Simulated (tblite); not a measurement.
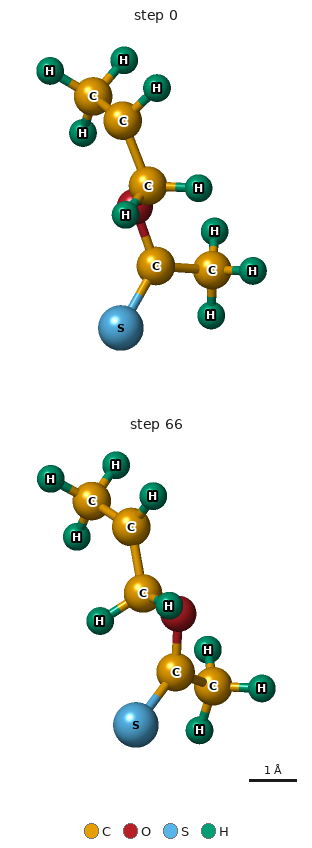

The structure of C5H9OS (multiplicity 2) before (top) and after (bottom) a relaxation, at one scale.

Style: ball-and-stick. Shown from a free direction.

All numbers below come from GFN2-xTB geometry optimisation, gas phase (tblite 0.8.0). 

What changed between the two?

The energy falls by 99.5 kJ/mol in 66 geometry steps. The largest move after the best rigid fit is that of an H atom, 1.05 Å. Largest moves by element: H 1.05 Å, O 0.98 Å, S 0.58 Å, C 0.46 Å. Near-neighbour distances that change, for instance: C–O 1.388 → 1.315 Å, C–C 1.521 → 1.465 Å, C–H 1.131 → 1.090 Å, C–H 1.115 → 1.075 Å. Bond angles that change, for instance: C–C–C 113.7° → 121.4°, O–C–H 111.8° → 105.8°, C–C–H 113.1° → 119.1°. Among other motions, groups turn about C–O by about 75°, C–O by about 25°. Cost: 0.32 s on 1 thread of Arm Neoverse V2, on a shared host.
